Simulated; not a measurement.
# PbW: a trial structure relaxed, part 2 of 3

Where does this trial cell of PbW go when cell and atoms are let free?

DFT PBE, scalar-relativistic, plane waves, PAW.

**3. Rough relaxation on the coarse mesh**

input.yaml

```yaml
crystal:
  lattice:
    - [4.09279056, 0.0, 0.0]
    - [0.0, 4.09279056, 0.0]
    - [0.0, 0.0, 5.60724019]
  atoms:
    - { symbol: Pb, position: [0.0, 0.5, 0.26019999] }
    - { symbol: Pb, position: [0.5, 0.0, 0.73980001] }
    - { symbol: W, position: [0.0, 0.0, 0.0] }
    - { symbol: W, position: [0.5, 0.5, 0.0] }
basis:
  ecutwfc: 420
kpoints:
  mp_grid: { grid: [4, 4, 4] }
hamiltonian:
  xc: pbe
scf:
  occupations: { method: gaussian, width: 0.1 }
  lower_state_search: "off"
output:
  forces: true
  stress: true
  eigenvalues: true
relax:
  adjacent_minimum: "off"
  f_tol: 0.04
  max_steps: 70
  cell: { stress_tol: 0.4 }
```

Run with:

```sh
dft run input.yaml --threads 1 --pin off --max-ram 2560MiB --backend cpu --events-out ev --progress --plain --runs-dir out
```

Output:

```text
Warning: RAYON_NUM_THREADS=1 ignored (pool sized by the plan → 1); use --threads N
Engine: dft, aarch64-unknown-linux-gnu
Pseudopotentials: kind: paw
Pseudopotential: Pb, paw, valence charge 14, recommended cutoff 420 eV (normal), Pb.paw
Pseudopotential: W, paw, valence charge 14, recommended cutoff 420 eV (normal), W.paw
Functional definition: PBE
  parameter kappa = 0.804
  parameter beta = 0.06672455060314922
  exchange = pbe_x(kappa = kappa, mu = beta*pi^2/3)
  correlation = pbe_c(beta = beta)
Crystal: 4 atoms, lattice volume = 93.927 Å³
Basis set: ecut = 420 eV, 1835 PW (Γ), exchange–correlation on 60×60×80 points (8 copies of the dense FFT grid, shifted against one another)
Bands: 34, of which v1, the nominal top of the filled ones, is band 28 counted from 1 (27 counted from 0)
Symmetry: 16 space group operations
Space group: P4/nmm (ITA 129), of the structure as read, at distance tolerance 4.5e-5 Å
k-points: 18 of 64
Non-local potential: Pb, projectors of the file, l = 0: 2, l = 1: 2, l = 2: 2, l = 3: 2
Non-local potential: W, projectors of the file, l = 0: 3, l = 1: 2, l = 2: 2, l = 3: 1
PAW form: soft (Blöchl's): semilocal exchange-correlation on the pseudo side does not see the compensation charge
PAW one-centre angular grid: Pb, 590 points (default); XC on 64 Gauss nodes
PAW one-centre angular grid: W, 590 points (default); XC on 64 Gauss nodes
Initial density: superposition of atomic densities (neutral atoms: chi_scale 0, normalization atom), corrected by the library's trained network
Initial wavefunctions: pseudopotential atomic-orbital guess
Functional: x = pbe(κ = 0.804, μ = 0.2195149727645171), c = pbe(β = 0.06672455060314922)
SCF iter   1: F=—  HF=-44572.426168 eV  |F-HF|=—  |Δ(HF+E_count)|=         —  Δρ=8.89e-3  dr2=1.59e-1  ethr=1.77e-3  ⟨swp⟩=8.1  Hψ=3033  notcnv=0
preconditioner: auto → Kerker (q_TF=auto, 2.503 Å⁻¹)  [metal: Δε(μ)=0.072 eV  Ē_g=12.255 eV  σ=0.100 eV  W_gap=0.39  n_scr=28 (ndim 8)  ℏωp=24.2 eV  f_vac=0.010  D(μ)=3.10/eV (n_scr^D=28)]
SCF iter   2: F=—  HF=-44572.413731 eV  |F-HF|=—  |Δ(HF+E_count)|=   1.24e-2  Δρ=5.45e-3  dr2=6.87e-2  ethr=2.85e-4  ⟨swp⟩=1.4  Hψ=771  notcnv=0  defer=5
SCF iter   3: F=—  HF=-44572.404507 eV  |F-HF|=—  |Δ(HF+E_count)|=   9.22e-3  Δρ=9.59e-4  dr2=1.16e-3  ethr=1.23e-4  ⟨swp⟩=2.0  Hψ=786  notcnv=0  defer=5
SCF iter   4: F=—  HF=-44572.404568 eV  |F-HF|=—  |Δ(HF+E_count)|=   6.09e-5  Δρ=3.11e-4  dr2=3.02e-4  ethr=2.07e-6  ⟨swp⟩=2.5  Hψ=970  notcnv=0  defer=5
SCF iter   5: F=—  HF=-44572.404570 eV  |F-HF|=—  |Δ(HF+E_count)|=   2.08e-6  Δρ=1.18e-4  dr2=1.36e-5  ethr=5.39e-7  ⟨swp⟩=2.0  Hψ=737  notcnv=0  defer=5
SCF iter   6: F=—  HF=-44572.404588 eV  |F-HF|=—  |Δ(HF+E_count)|=   1.77e-5  Δρ=3.08e-5  dr2=9.33e-7  ethr=2.44e-8  ⟨swp⟩=2.0  Hψ=959  notcnv=0  defer=5
SCF iter   7: F=—  HF=-44572.404588 eV  |F-HF|=—  |Δ(HF+E_count)|=   4.96e-7  Δρ=9.04e-6  dr2=1.13e-7  ethr=1.79e-10  ⟨swp⟩=10.4  Hψ=3106  notcnv=0
SCF iter   8: F=-44572.404588 eV  HF=-44572.404588 eV  |F-HF|=4.90e-9  |Δ(HF+E_count)|=   5.01e-8  Δρ=2.97e-6  dr2=1.17e-8  ethr=1.79e-10  ⟨swp⟩=4.9  Hψ=2174  notcnv=0
SCF 1 converged in 8 iterations: F = -44572.404588 eV  dr2 = 1.17e-8
relax step   1: F+E_penalty+E_count = -44572.40458807 eV  Δ(F+E_penalty+E_count) = +0.000e0 eV  max|allowed force component| = 7.456e0 eV/Å  Δτ_max = 0.0000 Å  P = +37.724 GPa  Ω = 93.927 Å³  (8 SCF iters, dr2 threshold 1.00e-7 eV, accepted)
Crystal: 4 atoms, lattice volume = 102.168 Å³
Basis set: ecut = 420 eV, 1959 PW (Γ), exchange–correlation on 60×60×80 points (8 copies of the dense FFT grid, shifted against one another)
Initial density: handed on by an earlier stage of this run
Initial wavefunctions: those handed on with the density
SCF iter   1: F=—  HF=-44575.879278 eV  |F-HF|=—  |Δ(HF+E_count)|=         —  Δρ=2.78e-2  dr2=2.91e0  ethr=3.10e-3  ⟨swp⟩=9.1  Hψ=2721  notcnv=0
preconditioner: auto → Kerker (q_TF=auto, 2.468 Å⁻¹)  [metal: Δε(μ)=0.037 eV  Ē_g=11.965 eV  σ=0.100 eV  W_gap=0.21  n_scr=28 (ndim 8)  ℏωp=23.2 eV  f_vac=0.000  D(μ)=6.24/eV (n_scr^D=58)]
SCF iter   2: F=—  HF=-44575.587776 eV  |F-HF|=—  |Δ(HF+E_count)|=   2.92e-1  Δρ=1.47e-2  dr2=9.47e-1  ethr=3.10e-3  ⟨swp⟩=1.9  Hψ=810  notcnv=0  defer=7
SCF iter   3: F=—  HF=-44575.452545 eV  |F-HF|=—  |Δ(HF+E_count)|=   1.35e-1  Δρ=2.95e-3  dr2=3.53e-2  ethr=1.69e-3  ⟨swp⟩=2.2  Hψ=819  notcnv=0  defer=8
SCF iter   4: F=—  HF=-44575.448102 eV  |F-HF|=—  |Δ(HF+E_count)|=   4.44e-3  Δρ=9.12e-4  dr2=1.30e-3  ethr=6.30e-5  ⟨swp⟩=1.9  Hψ=751  notcnv=0  defer=9
SCF iter   5: F=—  HF=-44575.448405 eV  |F-HF|=—  |Δ(HF+E_count)|=   3.02e-4  Δρ=3.06e-4  dr2=2.39e-4  ethr=2.32e-6  ⟨swp⟩=2.7  Hψ=1014  notcnv=0  defer=9
SCF iter   6: F=—  HF=-44575.448404 eV  |F-HF|=—  |Δ(HF+E_count)|=   7.99e-7  Δρ=8.39e-5  dr2=6.91e-6  ethr=4.27e-7  ⟨swp⟩=2.4  Hψ=950  notcnv=0  defer=9
SCF iter   7: F=-44575.448406 eV  HF=-44575.448406 eV  |F-HF|=1.38e-8  |Δ(HF+E_count)|=   1.86e-6  Δρ=1.69e-5  dr2=2.44e-7  ethr=7.14e-10  ⟨swp⟩=7.8  Hψ=3119  notcnv=0
SCF 2 converged in 7 iterations: F = -44575.448406 eV  dr2 = 2.44e-7
relax step   2: F+E_penalty+E_count = -44575.44840570 eV  Δ(F+E_penalty+E_count) = -3.044e0 eV  max|allowed force component| = 2.982e0 eV/Å  Δτ_max = 0.1950 Å  P = +7.091 GPa  Ω = 102.168 Å³  energy of the carried Pulay correction = -1.920e-3 eV  (7 SCF iters, dr2 threshold 4.00e-7 eV, accepted)
Crystal: 4 atoms, lattice volume = 100.468 Å³
Basis set: ecut = 420 eV, 1931 PW (Γ), exchange–correlation on 60×60×80 points (8 copies of the dense FFT grid, shifted against one another)
iter 1 solved again at ethr=5.77e-4 eV; its pass at ethr=3.10e-3 eV (dr2=3.23e-1 eV) is discarded
SCF iter   1: F=—  HF=-44576.625361 eV  |F-HF|=—  |Δ(HF+E_count)|=         —  Δρ=1.33e-2  dr2=3.21e-1  ethr=5.77e-4  ⟨swp⟩=1.1  Hψ=3653  notcnv=0
preconditioner: auto → Kerker (q_TF=auto, 2.475 Å⁻¹)  [metal: Δε(μ)=0.034 eV  Ē_g=11.606 eV  σ=0.100 eV  W_gap=0.19  n_scr=28 (ndim 8)  ℏωp=23.4 eV  f_vac=0.000  D(μ)=7.37/eV (n_scr^D=90)]
SCF iter   2: F=—  HF=-44576.589655 eV  |F-HF|=—  |Δ(HF+E_count)|=   3.57e-2  Δρ=7.01e-3  dr2=9.66e-2  ethr=5.74e-4  ⟨swp⟩=1.4  Hψ=644  notcnv=0
SCF iter   3: F=—  HF=-44576.579552 eV  |F-HF|=—  |Δ(HF+E_count)|=   1.01e-2  Δρ=1.53e-3  dr2=3.43e-3  ethr=1.72e-4  ⟨swp⟩=2.9  Hψ=999  notcnv=0
SCF iter   4: F=—  HF=-44576.579115 eV  |F-HF|=—  |Δ(HF+E_count)|=   4.37e-4  Δρ=3.19e-4  dr2=2.09e-4  ethr=6.12e-6  ⟨swp⟩=2.1  Hψ=874  notcnv=0
SCF iter   5: F=—  HF=-44576.579129 eV  |F-HF|=—  |Δ(HF+E_count)|=   1.45e-5  Δρ=1.30e-4  dr2=2.71e-5  ethr=3.73e-7  ⟨swp⟩=2.4  Hψ=878  notcnv=0
SCF iter   6: F=—  HF=-44576.579136 eV  |F-HF|=—  |Δ(HF+E_count)|=   6.64e-6  Δρ=3.52e-5  dr2=1.48e-6  ethr=4.83e-8  ⟨swp⟩=2.4  Hψ=954  notcnv=0
SCF iter   7: F=-44576.579137 eV  HF=-44576.579137 eV  |F-HF|=2.57e-8  |Δ(HF+E_count)|=   4.28e-7  Δρ=7.84e-6  dr2=7.34e-8  ethr=7.14e-10  ⟨swp⟩=6.9  Hψ=2652  notcnv=0
SCF 3 converged in 7 iterations: F = -44576.579137 eV  dr2 = 7.34e-8
relax step   3: F+E_penalty+E_count = -44576.57913658 eV  Δ(F+E_penalty+E_count) = -1.131e0 eV  max|allowed force component| = 1.550e0 eV/Å  Δτ_max = 0.1942 Å  P = -0.912 GPa  Ω = 100.468 Å³  energy of the carried Pulay correction = -1.537e-3 eV  (7 SCF iters, dr2 threshold 4.00e-7 eV, accepted)
[... from here on, the SCF cycles and remarks between the steps are left out ...]
relax step   4: F+E_penalty+E_count = -44577.64296424 eV  Δ(F+E_penalty+E_count) = -1.064e0 eV  max|allowed force component| = 1.228e-1 eV/Å  Δτ_max = 0.1924 Å  P = -3.425 GPa  Ω = 96.556 Å³  energy of the carried Pulay correction = -6.305e-4 eV  (7 SCF iters, dr2 threshold 4.00e-7 eV, accepted)
relax step   5: F+E_penalty+E_count = -44578.11852169 eV  Δ(F+E_penalty+E_count) = -4.756e-1 eV  max|allowed force component| = 1.055e0 eV/Å  Δτ_max = 0.0429 Å  P = -2.230 GPa  Ω = 95.044 Å³  energy of the carried Pulay correction = -2.700e-4 eV  (6 SCF iters, dr2 threshold 4.00e-7 eV, accepted)
relax step   6: F+E_penalty+E_count = -44578.47978586 eV  Δ(F+E_penalty+E_count) = -3.613e-1 eV  max|allowed force component| = 6.909e-1 eV/Å  Δτ_max = 0.0635 Å  P = -1.716 GPa  Ω = 95.965 Å³  energy of the carried Pulay correction = -4.904e-4 eV  (6 SCF iters, dr2 threshold 4.00e-7 eV, accepted)
relax step   7: F+E_penalty+E_count = -44578.65539053 eV  Δ(F+E_penalty+E_count) = -1.756e-1 eV  max|allowed force component| = 2.149e-1 eV/Å  Δτ_max = 0.0783 Å  P = -0.852 GPa  Ω = 96.985 Å³  energy of the carried Pulay correction = -7.318e-4 eV  (6 SCF iters, dr2 threshold 4.00e-7 eV, accepted)
relax step   8: F+E_penalty+E_count = -44578.66554221 eV  Δ(F+E_penalty+E_count) = -1.015e-2 eV  max|allowed force component| = 2.338e-2 eV/Å  Δτ_max = 0.0327 Å  P = -0.122 GPa  Ω = 97.066 Å³  energy of the carried Pulay correction = -7.508e-4 eV  (6 SCF iters, dr2 threshold 4.00e-7 eV, accepted)
relax step   9: F+E_penalty+E_count = -44578.73301122 eV  Δ(F+E_penalty+E_count) = -6.747e-2 eV  max|allowed force component| = 2.200e-2 eV/Å  Δτ_max = 0.0000 Å  P = +0.975 GPa  Ω = 97.066 Å³  stress off target by 2.94e0 GPa  SCF on the basis re-selected at this cell (its energy is not comparable with the rows above)  (6 SCF iters)
relax step  10: F+E_penalty+E_count = -44578.75944781 eV  Δ(F+E_penalty+E_count) = -2.644e-2 eV  max|allowed force component| = 2.532e-2 eV/Å  Δτ_max = 0.0220 Å  P = +0.266 GPa  Ω = 98.777 Å³  energy of the carried Pulay correction = -3.350e-4 eV  (6 SCF iters, dr2 threshold 4.00e-7 eV, accepted)
relax step  11: F+E_penalty+E_count = -44578.77956714 eV  Δ(F+E_penalty+E_count) = -2.012e-2 eV  max|allowed force component| = 2.846e-2 eV/Å  Δτ_max = 0.0415 Å  P = -0.035 GPa  Ω = 100.890 Å³  energy of the carried Pulay correction = -7.373e-4 eV  (6 SCF iters, dr2 threshold 4.00e-7 eV, accepted)
relax step  12: F+E_penalty+E_count = -44578.80062614 eV  Δ(F+E_penalty+E_count) = -2.106e-2 eV  max|allowed force component| = 2.271e-2 eV/Å  Δτ_max = 0.0480 Å  P = +0.625 GPa  Ω = 102.855 Å³  energy of the carried Pulay correction = -1.078e-3 eV  (6 SCF iters, dr2 threshold 4.00e-7 eV, accepted)
relax step  13: F+E_penalty+E_count = -44578.80180753 eV  Δ(F+E_penalty+E_count) = -1.181e-3 eV  max|allowed force component| = 1.528e-2 eV/Å  Δτ_max = 0.0147 Å  P = -0.218 GPa  Ω = 104.474 Å³  energy of the carried Pulay correction = -1.378e-3 eV  (6 SCF iters, dr2 threshold 4.00e-7 eV, accepted)
Basis set: ecut = 420 eV, 2065 PW (Γ), exchange–correlation on 50×50×108 points (8 copies of the dense FFT grid, shifted against one another)
iter 1 solved again at ethr=3.30e-8 eV; its pass at ethr=3.10e-3 eV (dr2=1.85e-5 eV) is discarded
SCF iter   1: F=—  HF=-44578.803281 eV  |F-HF|=—  |Δ(HF+E_count)|=         —  Δρ=1.93e-4  dr2=2.35e-6  ethr=3.30e-8  ⟨swp⟩=4.1  Hψ=4473  notcnv=0
preconditioner: auto → Resta (q_TF=auto, 2.459 Å⁻¹)  ε∞=4.6  [insulator: Δε(μ)=0.102 eV  Ē_g=12.027 eV  σ=0.100 eV  W_gap=0.53  n_scr=30 (ndim 8)  ℏωp=23.0 eV  f_vac=0.007  D(μ)=4.45/eV (n_scr^D=38)  ε∞_Penn≈4.6]
SCF iter   2: F=—  HF=-44578.803411 eV  |F-HF|=—  |Δ(HF+E_count)|=   1.31e-4  Δρ=9.83e-5  dr2=6.02e-7  ethr=4.20e-9  ⟨swp⟩=2.3  Hψ=929  notcnv=0
SCF iter   3: F=—  HF=-44578.803462 eV  |F-HF|=—  |Δ(HF+E_count)|=   5.03e-5  Δρ=5.73e-6  dr2=6.22e-9  ethr=1.07e-9  ⟨swp⟩=2.2  Hψ=1081  notcnv=0
iter 4 did not close the SCF: its close was put off for the readings that it lacked (scf_convergence_deferred on its scf_iter line)
SCF iter   4: F=-44578.803462 eV  HF=-44578.803462 eV  |F-HF|=3.13e-10  |Δ(HF+E_count)|=   1.01e-7  Δρ=7.03e-7  dr2=2.71e-10  ethr=1.11e-11  ⟨swp⟩=2.3  Hψ=980  notcnv=0
iter 5 did not close the SCF: its close was put off for the readings that it lacked (scf_convergence_deferred on its scf_iter line)
SCF iter   5: F=-44578.803462 eV  HF=-44578.803462 eV  |F-HF|=9.46e-11  |Δ(HF+E_count)|=  3.20e-10  Δρ=1.88e-7  dr2=2.86e-11  ethr=1.00e-12  ⟨swp⟩=1.8  Hψ=726  notcnv=0
SCF iter   6: F=-44578.803462 eV  HF=-44578.803462 eV  |F-HF|=1.46e-11  |Δ(HF+E_count)|=  1.02e-10  Δρ=2.88e-8  dr2=1.14e-12  ethr=1.00e-12  ⟨swp⟩=3.2  Hψ=1794  notcnv=0
SCF 14 converged in 6 iterations: F = -44578.803462 eV  dr2 = 1.14e-12
relax step  14: F+E_penalty+E_count = -44578.80346168 eV  Δ(F+E_penalty+E_count) = -1.654e-3 eV  max|allowed force component| = 1.535e-2 eV/Å  Δτ_max = 0.0000 Å  P = -0.209 GPa  Ω = 104.474 Å³  stress off target by 2.39e-1 GPa  SCF on the basis re-selected at this cell (its energy is not comparable with the rows above)  (6 SCF iters)
basis re-selected at this cell: Δ(F+E_penalty+E_count) = -1.654e-3 eV, ΔP = +0.009 GPa vs the last step (what re-selecting the basis moved, of the pressure what is left beyond the Pulay correction that the steps carried, after the strain that the cell walked since its last selection, with what the two solves' SCF thresholds leave and, on support functions, any second-order correction that the steps lacked; it is no measure of the basis error at this ecutwfc). The dense FFT grid was sized anew with the basis: this SCF ran on 25×25×54 points, the steps before it on 25×25×48, so part of this shift can come from that change (see relax.cell in the input reference). This SCF's stress stands 2.39e-1 GPa from its target on what of the cell is left free (relax.cell.stress_tol is 4.00e-1 GPa) and its largest allowed force component is 1.53e-2 eV/Å (relax.f_tol is 4.00e-2 eV/Å): within both
SCF converged after 6 iterations
Free energy (F): -44578.803462 eV
Harris-Foulkes:  -44578.803462 eV  (|F-HF|=1.46e-11)
Internal energy: -44578.781211 eV  (E = F + TS)
E sigma→0 (E₀):  -44578.792336 eV
Entropy (-TS):   -0.022250 eV (-5.563 meV/atom)
Fermi energy:    12.441379 eV
--- Per-component energies (eV) ---
  E_band       = -453.323113
  E_kinetic    = 1476.045674
  E_local      = -4929.512606  (includes V_loc(G=0)·N_el)
  E_nonlocal   = 705.877049
  E_hartree    = 1978.518261
  E_xc         = -970.837751
  E_vxc        = -736.868695  (∫ρ·V_xc dr)
  E_paw        = -37940.457973  (= ΣΔE_a)
  E_vpaw       = -925.901018  (= ΣTr[D̂ρ^β])
  E_aug_tail   = -0.000024  (compensation charges beyond the density's cutoff)
  E_ewald      = -4898.413842
  E_smearing   = -0.022250  (= −TS)
  E_closure    = 0.000000  (closes the sum)
  Σ components = -44578.803462   (vs F -44578.803462, Δ=0.00e0)
--- Forces (eV/Å), atoms counted from 1 ---
  atom   1  Pb    -0.00000000    -0.00000000    -0.01534872
  atom   2  Pb     0.00000000     0.00000000     0.01534872
  atom   3  W     -0.00000000     0.00000000     0.00000000
  atom   4  W      0.00000000    -0.00000000    -0.00000000
  max |Σ_I F_I| component: 3.47e-18 eV/Å
--- Stress (GPa, compression-positive) ---
       -0.193495       0.000000       0.000000
        0.000000      -0.193495       0.000000
        0.000000       0.000000      -0.239480
  P = ⅓ Tr σ = -0.2088 GPa (-2.088 kbar)
--- Band table (eV; the first three rows and the last of 18) ---
  k-point 0: bands = ["-61.2784", "-61.0573", "-26.0354", "-26.0354", "-25.6568", "-25.3342", "-24.8221", "-24.8221", "-4.2829", "-4.2454", "-4.1586", "-4.1290", "-4.1175", "-4.1175", "-4.0798", "-4.0625", "-4.0625", "-4.0576", "2.0687", "3.7829", "6.1145", "7.6439", "8.6549", "9.9605", "10.5876", "10.5876", "13.5947", "13.6748", "14.7816", "14.7816", "15.7124", "15.7124", "16.5490", "17.8755"]
  k-point 1: bands = ["-61.2784", "-61.0573", "-26.0354", "-26.0354", "-25.6568", "-25.3342", "-24.8220", "-24.8220", "-4.2794", "-4.2490", "-4.1604", "-4.1268", "-4.1224", "-4.1224", "-4.0795", "-4.0579", "-4.0575", "-4.0575", "2.2317", "3.3730", "6.5373", "7.5771", "8.6549", "10.1651", "10.5585", "10.5585", "12.7829", "13.5965", "14.9976", "14.9976", "15.8231", "15.8231", "17.5576", "17.6067"]
  k-point 2: bands = ["-61.2784", "-61.0573", "-26.0354", "-26.0354", "-25.6568", "-25.3342", "-24.8220", "-24.8220", "-4.2747", "-4.2536", "-4.1619", "-4.1266", "-4.1266", "-4.1249", "-4.0791", "-4.0582", "-4.0531", "-4.0531", "2.6293", "2.7846", "6.9867", "7.4307", "8.6549", "10.5304", "10.5304", "10.5492", "11.8927", "13.5984", "15.2051", "15.2051", "16.3881", "16.3881", "16.5252", "16.5252"]
  k-point 17: bands = ["-61.1665", "-61.1665", "-26.2270", "-26.2270", "-25.4891", "-25.4891", "-24.6941", "-24.6941", "-4.1883", "-4.1883", "-4.1822", "-4.1822", "-4.1042", "-4.1042", "-4.0459", "-4.0459", "-4.0085", "-4.0085", "5.1712", "5.1712", "8.6592", "8.6592", "9.7794", "9.7794", "10.6394", "10.6394", "10.7348", "10.7348", "12.6218", "12.6218", "14.0116", "14.0116", "16.1302", "16.1302"]
--- Relaxed structure (12 steps of the walk, 12 accepted, 2 SCFs on fresh bases) ---
  F+E_penalty+E_count = -44578.80346168 eV   max|allowed force component| = 1.535e-2 eV/Å   (the final SCF, on the basis selected at the relaxed cell)
  cell:  # Å, volume = 104.4744 Å³
    - [3.6788080586029968, 3.251361145163218e-34, -4.810324000872687e-33]
    - [-3.6848759645183137e-34, 3.6788080586029968, 8.561917682263141e-34]
    - [-9.43881302967115e-33, 1.1730072239869888e-33, 7.719613352365302]
  atoms:
    - { symbol: Pb, position: [-1.1167755499660667e-33, 0.49999999999999994, 0.31795738647148725] }
    - { symbol: Pb, position: [0.49999999999999994, 1.0109826179071022e-36, 0.6820426135285126] }
    - { symbol: W, position: [1.2022503551519302e-33, -1.2591328968479902e-35, -1.2374882596044506e-18] }
    - { symbol: W, position: [0.49999999999999994, 0.49999999999999994, -1.2374882596044504e-18] }
```

It took 43 s on 1 thread of Arm Neoverse V2, shared host; peak memory 0.38 GiB.

The steps of the relaxation:

| step | E - E(step 1) (eV/cell) | largest force component (eV/Å) | pressure (GPa) | volume (Å³) |
| --- | --- | --- | --- | --- |
| 1 | 0.0000 | 7.4558 | 37.72 | 93.93 |
| 2 | -3.0438 | 2.9825 | 7.09 | 102.17 |
| 3 | -4.1745 | 1.5496 | -0.91 | 100.47 |
| 4 | -5.2384 | 0.1228 | -3.43 | 96.56 |
| 5 | -5.7139 | 1.0550 | -2.23 | 95.04 |
| 6 | -6.0752 | 0.6909 | -1.72 | 95.97 |
| 7 | -6.2508 | 0.2149 | -0.85 | 96.99 |
| 8 | -6.2610 | 0.0234 | -0.12 | 97.07 |
| 9 | -6.3284 | 0.0220 | 0.98 | 97.07 |
| 10 | -6.3549 | 0.0253 | 0.27 | 98.78 |
| 11 | -6.3750 | 0.0285 | -0.04 | 100.89 |
| 12 | -6.3960 | 0.0227 | 0.62 | 102.85 |
| 13 | -6.3972 | 0.0153 | -0.22 | 104.47 |
| 14 | -6.3989 | 0.0153 | -0.21 | 104.47 |

Step 1 is the start. Steps 9, 14 each repeat the geometry before them on a plane-wave basis chosen anew, so the energy can jump there without any move.

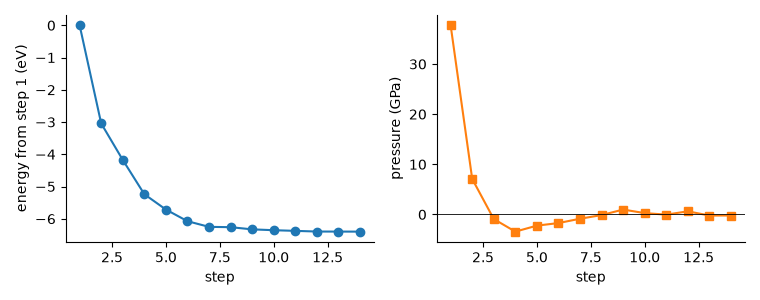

Energy and pressure along the relaxation.

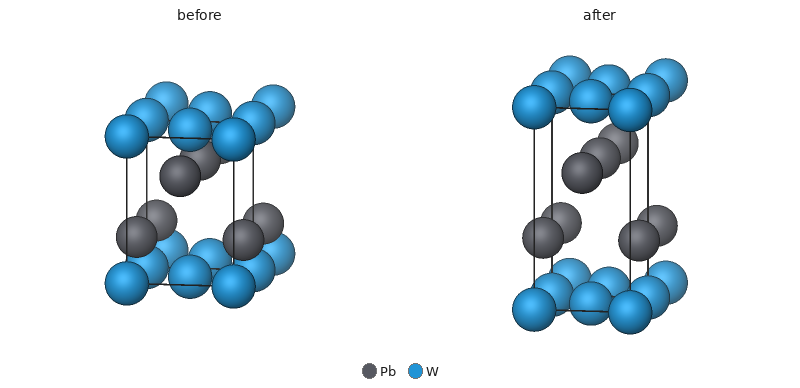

The structure before (left) and after (right) the relaxation, drawn at the same scale.

|  | before | after | change |
| --- | --- | --- | --- |
| a (Å) | 4.093 | 3.679 | -10.1 % |
| b (Å) | 4.093 | 3.679 | -10.1 % |
| c (Å) | 5.607 | 7.720 | +37.7 % |
| volume (Å³/atom) | 23.48 | 26.12 | +11.2 % |
| shortest distance (Å) | 2.513 | 2.601 | +3.5 % |
| space group (0.01 Å) | P4/nmm | P4/nmm | same |

The run keeps the 16 symmetry operations of the start, so it could not have lowered the symmetry.

[end of part 2 of 3]
